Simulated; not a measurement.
## How many bands does the GW gap of SbAs (honeycomb monolayer) need?

How do accuracy and time trade against each other in G0W0 on SbAs (honeycomb monolayer)?

Calculated with an electronic-structure code; G0W0 on PBE, plane waves, PAW; PAW set soft_1.

**1. The structure**

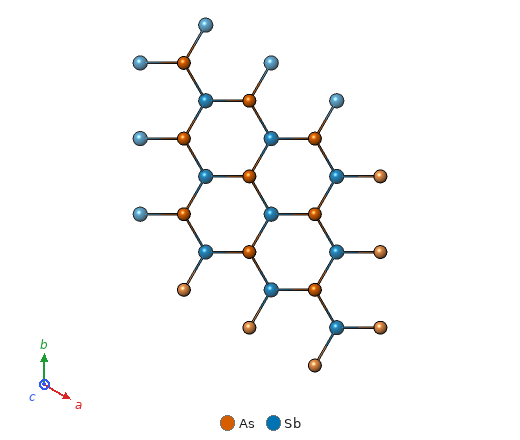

Start, viewed from above; arsenic orange, antimony blue. 3×3×1 cells are drawn. Some periodic images of atoms are drawn too.

The cell holds 2 atoms: 1 As and 1 Sb. Cell: a = 3.831 Å, b = 3.831 Å, c = 26.200 Å, α = 90.0°, β = 90.0°, γ = 120.0°. Vacuum lies along c.

The structure was relaxed with PBE-D3(BJ). The runs that relaxed it are not among those shown. Spin-orbit coupling is left out unless a step names it. The Coulomb interaction is cut off across the vacuum.

**2. 163 empty bands, screening to 36 eV**

G0W0 replaces the xc potential by the self-energy, built once from these orbitals. Only a window of levels is corrected, while the sums run over the empty bands that the input names. This step takes PAW set soft_1 files.

input.yaml reads:

```yaml
crystal:
  lattice:
    - [3.8313664449, 0.0, 0.0]
    - [-1.9156832225, 3.3180606725, 0.0]
    - [0.0, 0.0, 26.2]
  atoms:
    - { symbol: As, position: [0.3333333333, 0.6666666667, 0.5289092242] }
    - { symbol: Sb, position: [0.6666666667, 0.3333333333, 0.4710907758] }
  periodic: [true, true, false]
kpoints:
  mp_grid: { grid: [6, 6, 1] }
hamiltonian:
  xc: pbe
  pseudopotentials: { kind: paw, paw: { folder: soft_1 } }
scf:
  occupations: { method: fixed }
gw:
  n_empty_bands: 163
  ecut_chi: 36
  qp_bands: [v2, c2]
  qp_kpoints: band_edges
  screening: { model: contour_deformation }
```

Started as:

```bash
$ dft run input.yaml --threads 4 --pin off --max-ram 17510MiB --backend cpu --events-out ev --progress --plain --runs-dir out
```

Numbers of over 12 decimals in the logs are rounded to 6 here.

The program printed:

```text
Engine: dft, aarch64-unknown-linux-gnu
Pseudopotentials: kind: paw
Pseudopotential: As, paw, valence charge 15, recommended cutoff 420 eV (normal), soft_1/As.paw
Pseudopotential: Sb, paw, valence charge 15, recommended cutoff 420 eV (normal), soft_1/Sb.paw
Functional definition: PBE
  parameter kappa = 0.804
  parameter beta = 0.066725
  exchange = pbe_x(kappa = kappa, mu = beta*pi^2/3)
  correlation = pbe_c(beta = beta)
Crystal: 2 atoms, lattice volume = 333.073 Å³
Basis set: ecut = 420 eV, 6519 PW (Γ)
Bands: 19, of which v1, the nominal top of the filled ones, is band 15 counted from 1 (14 counted from 0)
Symmetry: 6 space group operations
Space group: P3m1 (ITA 156), of the structure as read, at distance tolerance 6.9e-5 Å
k-points: 7 of 36 (time reversal used)
Non-local potential: As, projectors of the file, l = 0: 2, l = 1: 2, l = 2: 3, l = 3: 1
Non-local potential: Sb, projectors of the file, l = 0: 2, l = 1: 2, l = 2: 2, l = 3: 1
PAW form: soft (Blöchl's): semilocal exchange-correlation on the pseudo side does not see the compensation charge
PAW one-centre angular grid: As, 590 points (default); XC on 64 Gauss nodes
PAW one-centre angular grid: Sb, 590 points (default); XC on 64 Gauss nodes
Initial density: superposition of atomic densities (neutral atoms: chi_scale 0, normalization atom)
Initial wavefunctions: pseudopotential atomic-orbital guess
Functional: x = pbe(κ = 0.804, μ = 0.219515), c = pbe(β = 0.066725)
iter 1 solved again at ethr=2.58e-3 eV; its pass at ethr=3.10e-3 eV (dr2=7.74e-1 eV) is discarded
SCF iter   1: F=—  HF=-11340.718899 eV  |F-HF|=—  |Δ(HF+E_count)|=         —  Δρ=1.05e-2  dr2=7.76e-1  ethr=2.58e-3  ⟨swp⟩=1.6  Hψ=864  notcnv=0  defer=9
preconditioner: auto → none  [insulator: Δε(μ)=1.636 eV  Ē_g=8.840 eV  n_scr=14 (ndim 8)  ℏωp=6.4 eV  f_vac=0.772  ε∞_Penn≈1.5]
SCF iter   2: F=—  HF=-11341.150903 eV  |F-HF|=—  |Δ(HF+E_count)|=   4.32e-1  Δρ=1.17e-2  dr2=5.00e0  ethr=2.58e-3  ⟨swp⟩=4.7  Hψ=440  notcnv=0  defer=10  recentre
SCF iter   3: F=—  HF=-11340.648708 eV  |F-HF|=—  |Δ(HF+E_count)|=   5.02e-1  Δρ=7.25e-3  dr2=3.63e-1  ethr=2.58e-3  ⟨swp⟩=4.3  Hψ=288  notcnv=0  defer=12
SCF iter   4: F=—  HF=-11340.610725 eV  |F-HF|=—  |Δ(HF+E_count)|=   3.80e-2  Δρ=4.25e-3  dr2=5.10e-2  ethr=1.21e-3  ⟨swp⟩=2.4  Hψ=212  notcnv=0  defer=13
SCF iter   5: F=—  HF=-11340.607117 eV  |F-HF|=—  |Δ(HF+E_count)|=   3.61e-3  Δρ=7.11e-4  dr2=5.65e-3  ethr=1.70e-4  ⟨swp⟩=3.3  Hψ=209  notcnv=0  defer=13
SCF iter   6: F=—  HF=-11340.606506 eV  |F-HF|=—  |Δ(HF+E_count)|=   6.11e-4  Δρ=3.47e-4  dr2=1.50e-4  ethr=1.88e-5  ⟨swp⟩=3.3  Hψ=210  notcnv=0  defer=13
SCF iter   7: F=—  HF=-11340.606527 eV  |F-HF|=—  |Δ(HF+E_count)|=   2.10e-5  Δρ=1.28e-4  dr2=6.12e-5  ethr=4.99e-7  ⟨swp⟩=3.7  Hψ=287  notcnv=0  defer=13
SCF iter   8: F=—  HF=-11340.606527 eV  |F-HF|=—  |Δ(HF+E_count)|=   6.11e-7  Δρ=1.50e-5  dr2=1.97e-6  ethr=2.04e-7  ⟨swp⟩=2.6  Hψ=164  notcnv=0  defer=13
SCF iter   9: F=—  HF=-11340.606527 eV  |F-HF|=—  |Δ(HF+E_count)|=   2.42e-7  Δρ=5.83e-6  dr2=1.17e-7  ethr=6.56e-9  ⟨swp⟩=3.6  Hψ=231  notcnv=0  defer=13
SCF iter  10: F=-11340.606527 eV  HF=-11340.606527 eV  |F-HF|=5.77e-9  |Δ(HF+E_count)|=   1.33e-8  Δρ=8.51e-7  dr2=7.42e-9  ethr=3.33e-10  ⟨swp⟩=13.0  Hψ=803  notcnv=0
SCF 1 converged in 10 iterations: F = -11340.606527 eV  dr2 = 7.42e-9
  greatest PAW one-centre occupation: 0.999 electrons in one spin orbital (limit 2), on the As atom at site 0 (counted from 0), in its partial waves of l = 2
NSCF: frozen V_eff on 7 k-points
G₀W₀ screening: q 1/7
[... further progress lines ...]
SCF converged after 10 iterations
Free energy (F): -11340.606527 eV
Harris-Foulkes:  -11340.606527 eV  (|F-HF|=5.77e-9)
Internal energy: -11340.606527 eV  (E = F + TS)
E sigma→0 (E₀):  -11340.606527 eV
Fermi energy:    -5.057844 eV
--- Per-component energies (eV) ---
  E_band       = -835.023664
  E_kinetic    = 258.527169
  E_local      = -39003.326109  (includes V_loc(G=0)·N_el)
  E_nonlocal   = -3.345288
  E_hartree    = 19272.575359
  E_xc         = -168.159976
  E_vxc        = -162.889026  (∫ρ·V_xc dr)
  E_paw        = -6556.930333  (= ΣΔE_a)
  E_vpaw       = -469.144727  (= ΣTr[D̂ρ^β])
  E_aug_tail   = 0.000133  (compensation charges beyond the density's cutoff)
  E_ewald      = 14860.052518
  E_smearing   = -0.000000  (= −TS)
  E_closure    = 0.000000  (closes the sum)
  Σ components = -11340.606527   (vs F -11340.606527, Δ=0.00e0)
--- Band table (eV; the first three rows and the last of 7) ---
  k-point 0: bands = [... 11 lower, -11.8507, -5.7224, -5.0578, -5.0578, -3.2518, -1.7285, -1.7285, -0.6149]
  k-point 1: bands = [... 11 lower, -11.8320, -7.0312, -5.6435, -5.5938, -2.9604, -1.4015 (-1.4015°), -1.2285, -0.1784]
  k-point 2: bands = [... 11 lower, -12.3681, -8.4075, -6.4392, -5.8851, -3.6288, -1.5959, -0.9472, 0.6606]
  k-point 6: bands = [... 11 lower, -13.5408, -9.0105, -7.1590, -6.7951, -3.4075, -1.3628, -0.6556, 2.2658]
  ° read free of the cell's end (the report's vacuum.weakly_bound_levels)
--- G₀W₀: contour deformation, 6 samples at zero and on the imaginary axis and 2 off it, 36 q-points, 163 empty bands' worth ---
  eigenvalues of the whole cell's RPA ε∞ on this k-mesh (on a slab, of 1 + 4πα/V) = 1.1534, 4.1535, 4.1535; static W/v taken at q = 0 is 0.466734
  gw.qp_kpoints: band_edges: 6 of 7 stored k-points solved, in 1 pass; an edge of the gap read off the rows below is read off those points alone
    valence top: of the k-points left out ik 5 came nearest to being solved in a further pass, in band 15 (counted from 1, as in the quasiparticle table): it holds the edge there only if its correction is more favourable than any solved in that band by at least 1.203 eV; those differ by 0.305 eV
    conduction bottom: of the k-points left out ik 5 came nearest to being solved in a further pass, in band 16 (counted from 1, as in the quasiparticle table): it holds the edge there only if its correction is more favourable than any solved in that band by at least 0.781 eV; those differ by 0.257 eV
    ik  band        ε_KS         Σx   Σc(E_QP)       V_xc       Z   E_QP_lin       E_QP  E_QP is
     0    14     -5.0578   -15.6640     1.1750   -14.4369  0.7288    -5.1100    -5.1099  root
     0    15     -5.0578   -15.6640     1.1750   -14.4369  0.7288    -5.1100    -5.1099  root
     0    16     -3.2518    -9.1342    -3.0709   -12.9780  0.7456    -2.4553    -2.4789  root
     0    17     -1.7285    -9.2681    -3.4850   -13.5580  0.7035    -0.8926    -0.9235  root
     1    14     -5.6435   -15.4731     1.3491   -14.0145  0.7230    -5.7534    -5.7530  root
     1    15     -5.5938   -13.5110     1.4895   -11.6647  0.7126    -5.9557    -5.9506  root
     1    16     -2.9604    -8.6892    -3.0470   -12.4339  0.7328    -2.2418    -2.2626  root
     1    17     -1.4015    -8.0124    -3.3105   -12.0351  0.7219    -0.6716    -0.6892  root
     2    14     -6.4392   -15.4785     1.6890   -13.6115  0.7113    -6.6184    -6.6173  root
     2    15     -5.8851   -14.5362     1.5212   -12.7569  0.7094    -6.1459    -6.1433  root
     2    16     -3.6288    -7.9176    -2.7630   -11.2237  0.7385    -3.0754    -3.0858  root
     2    17     -1.5959    -7.0128    -3.4899   -11.0718  0.7132    -1.0144    -1.0268  root
     3    14     -6.7480   -15.5098     1.8295   -13.4807  0.7062    -6.9494    -6.9476  root
     3    15     -6.6038   -14.3191     1.7657   -12.2395  0.6947    -6.9232    -6.9177  root
     3    16     -3.3089    -8.2133    -2.9777   -11.7764  0.7336    -2.7104    -2.7235  root
     3    17     -2.2305    -7.0959    -3.1198   -10.7490  0.7248    -1.6845    -1.6972  root
     4    14     -7.0795   -14.9536     1.7785   -12.9502  0.7003    -7.3066    -7.3044  root
     4    15     -5.5704   -14.3099     1.4747   -12.5603  0.7138    -5.8482    -5.8454  root
     4    16     -2.6141    -8.1484    -2.9747   -11.7468  0.7266    -1.9738    -1.9903  root
     4    17     -1.8808    -8.3948    -3.4117   -12.5248  0.7105    -1.1385    -1.1625  root
     6    14     -7.1590   -15.0947     2.1354   -12.7071  0.6723    -7.4152    -7.4111  root
     6    15     -6.7951   -14.8755     1.9141   -12.6624  0.6939    -7.0978    -7.0941  root
     6    16     -3.4075    -7.3283    -2.8651   -10.7092  0.7319    -2.8819    -2.8917  root
     6    17     -1.3628    -7.3279    -3.5668   -11.5041  0.6925    -0.7482    -0.7535  root
```

Wall time 64 s (4 threads of Arm Neoverse N1, shared host); peak memory 1.5 GiB.

The column dr2 measures how far the density is from self-consistency, as an energy; F and HF (Harris–Foulkes) agree once it is small.

This step gave:

```
bands summed                                 : 178
plane waves in the screening matrix          : 151
q-points in the mesh                         : 36
G0W0 gap on the mesh                         : 2.024 eV
k of the valence top                         : 0, 0, 0
k of the conduction bottom                   : 0, 0.3333, 0
starting gap on the mesh                     : 1.429 eV
Z at the valence top                         : 0.7288
Z at the conduction bottom                   : 0.7385
least direct G0W0 gap on the computed points : 2.631 eV
```

The gap on the mesh goes from 1.43 eV to 2.02 eV, a correction of +0.59 eV. Between the two edge states, bare exchange in place of the xc potential would open the gap by 4.53 eV, and correlation takes back 3.94 eV.

**3. 396 empty bands, screening to 65 eV**

Another rung: the empty bands reach about as high as the screening cutoff, so the two stay in balance.

input.yaml, as its differences from that of step 2:

```diff
@@ -16,5 +16,6 @@
   occupations: { method: fixed }
+  convergence: { dr2_threshold: 1.0e-10 }
 gw:
-  n_empty_bands: 163
-  ecut_chi: 36
+  n_empty_bands: 396
+  ecut_chi: 65.0
   qp_bands: [v2, c2]
```

The program printed:

```text
[...]
Crystal: 2 atoms, lattice volume = 333.073 Å³
Basis set: ecut = 420 eV, 6519 PW (Γ)
Bands: 19, of which v1, the nominal top of the filled ones, is band 15 counted from 1 (14 counted from 0)
[... 1 set-up line as in the run before ...]
[...]
k-points: 7 of 36 (time reversal used)
[...]
SCF iter  12: F=-11340.606527 eV  HF=-11340.606527 eV  |F-HF|=2.18e-11  |Δ(HF+E_count)|=  1.53e-10  Δρ=5.10e-8  dr2=1.10e-11  ethr=1.00e-12  ⟨swp⟩=13.0  Hψ=844  notcnv=0
SCF 1 converged in 12 iterations: F = -11340.606527 eV  dr2 = 1.10e-11
[...]
NSCF: frozen V_eff on 7 k-points
G₀W₀ screening: q 1/7
[... further progress lines ...]
SCF converged after 12 iterations
Free energy (F): -11340.606527 eV
[...]
Internal energy: -11340.606527 eV  (E = F + TS)
E sigma→0 (E₀):  -11340.606527 eV
Fermi energy:    -5.057924 eV
[...]
--- Band table (eV; the first three rows and the last of 7) ---
  k-point 0: bands = [... 11 lower, -11.8507, -5.7224, -5.0579, -5.0579, -3.2519, -1.7286, -1.7286, -0.6150]
  k-point 1: bands = [... 11 lower, -11.8321, -7.0313, -5.6436, -5.5938, -2.9604, -1.4016 (-1.4015°), -1.2286, -0.1785]
  k-point 2: bands = [... 11 lower, -12.3682, -8.4076, -6.4393, -5.8852, -3.6289, -1.5960, -0.9473, 0.6606]
  k-point 6: bands = [... 11 lower, -13.5409, -9.0105, -7.1591, -6.7952, -3.4075, -1.3629, -0.6556, 2.2658]
  ° read free of the cell's end (the report's vacuum.weakly_bound_levels)
[...]
0    14     -5.0579   -15.6640     0.8284   -14.4369  0.7246    -5.4616    -5.4566  root
     0    15     -5.0579   -15.6640     0.8284   -14.4369  0.7246    -5.4616    -5.4566  root
     0    16     -3.2519    -9.1342    -3.2925   -12.9780  0.7433    -2.6899    -2.7007  root
     0    17     -1.7286    -9.2681    -3.7456   -13.5580  0.7010    -1.1723    -1.1842  root
     1    14     -5.6436   -15.4731     1.0229   -14.0145  0.7194    -6.0860    -6.0792  root
     1    15     -5.5938   -13.5111     1.2502   -11.6647  0.7099    -6.2051    -6.1900  root
     1    16     -2.9604    -8.6892    -3.2656   -12.4339  0.7310    -2.4728    -2.4814  root
     1    17     -1.4016    -8.0124    -3.5364   -12.0351  0.7189    -0.9079    -0.9153  root
[...]
6    14     -7.1591   -15.0947     1.8967   -12.7071  0.6709    -7.6691    -7.6500  root
     6    15     -6.7952   -14.8755     1.6503   -12.6624  0.6923    -7.3727    -7.3580  root
     6    16     -3.4075    -7.3283    -3.0273   -10.7092  0.7309    -3.0497    -3.0539  root
     6    17     -1.3629    -7.3279    -3.7661   -11.5041  0.6899    -0.9481    -0.9528  root
```

Run time: 4.9 min. Hardware: 4 threads; peak memory 3.8 GiB; 19 min of CPU time.

This step gave:

- bands summed: 411
- plane waves in the screening matrix: 425
- q-points in the mesh: 36
- G0W0 gap on the mesh: 2.192 eV
- k of the valence top: 0, 0, 0
- k of the conduction bottom: 0, 0.3333, 0
- starting gap on the mesh: 1.429 eV
- Z at the valence top: 0.7246
- Z at the conduction bottom: 0.7370
- least direct G0W0 gap on the computed points: 2.756 eV

Against the run with 6×6×1 mesh, 163 empty bands, screening to 36 eV, PAW set soft_1 files, the gap moves by +0.17 eV.

**4. The runs together**

Times are wall times on 4 threads of Arm Neoverse N1, shared host, good to a factor of about two.

| mesh | files | frequency | bands summed | cutoff (eV) | start (eV) | G0W0 (eV) | time | host memory (GiB) |
| --- | --- | --- | --- | --- | --- | --- | --- | --- |
| 6×6×1 | PAW set soft_1 | contour deformation | 178 | 36 | 1.429 | 2.024 | 64 s | 1.5 |
| 6×6×1 | PAW set soft_1 | contour deformation | 411 | 65 | 1.429 | 2.192 | 4.9 min | 3.8 |

The parts of the quasiparticle energy at the two band edges (eV; QP = start + Σx + Σc − Vxc):

| run | edge | start | Σx | Σc | Vxc | Z | QP |
| --- | --- | --- | --- | --- | --- | --- | --- |
| 178 bands | valence top | -5.06 | -15.66 | 1.18 | -14.44 | 0.73 | -5.11 |
| 178 bands | conduction bottom | -3.63 | -7.92 | -2.76 | -11.22 | 0.74 | -3.09 |
| 411 bands | valence top | -5.06 | -15.66 | 0.83 | -14.44 | 0.72 | -5.46 |
| 411 bands | conduction bottom | -3.63 | -7.92 | -2.94 | -11.22 | 0.74 | -3.26 |

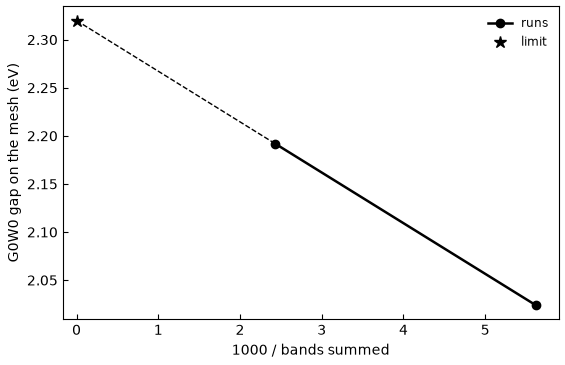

The gap against one over the number of bands; the dashed line carries the two highest rungs to the limit.

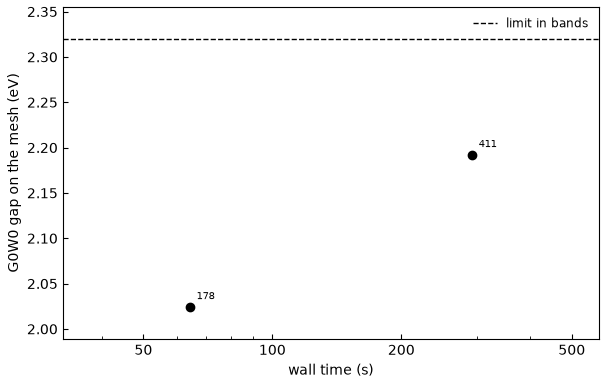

Result against wall time.

**5. Summary of results**

```
178 bands, 36 eV                    : 2.024 eV
411 bands, 65 eV                    : 2.192 eV
estimated limit in bands and cutoff : 2.32 eV
mesh and start                      : 6×6×1, PBE
```

A line in one over the bands through the two rungs gives 2.32 eV, +0.13 eV from the top rung; with two points alone it is an unchecked estimate. The rungs stand 0.30 eV (178 bands) and 0.13 eV (411 bands) from it. From 178 to 411 bands the gap moves by +0.17 eV while the time grows 4.6-fold. Σc changes by −0.35 eV at the valence top and −0.18 eV at the conduction bottom, so both edges matter. The mesh in the plane is coarse for a sheet; gap and any exciton binding can still move on denser ones. The many-body steps are scalar-relativistic: spin-orbit coupling is not in them.

[Paths, hosts, dates, memory and timing lines, banners, echoed tables and standing remarks are left out of the program output.]

[Logs are printed without paths, hosts, clocks, repeated set-up lines and the standing remarks that a program may print on its own settings, such as how far it seeks lower states.]

[Runs of the session that timed out or met a known fault of the program may be left out.]

[Cells called generated may have been cut or substituted from an entry of the Crystallography Open Database or the Materials Project.]

[Hosts, paths, dates, database ids (printed as entryN), source tags and the programs' standing remarks are cut or masked in the printed files.]
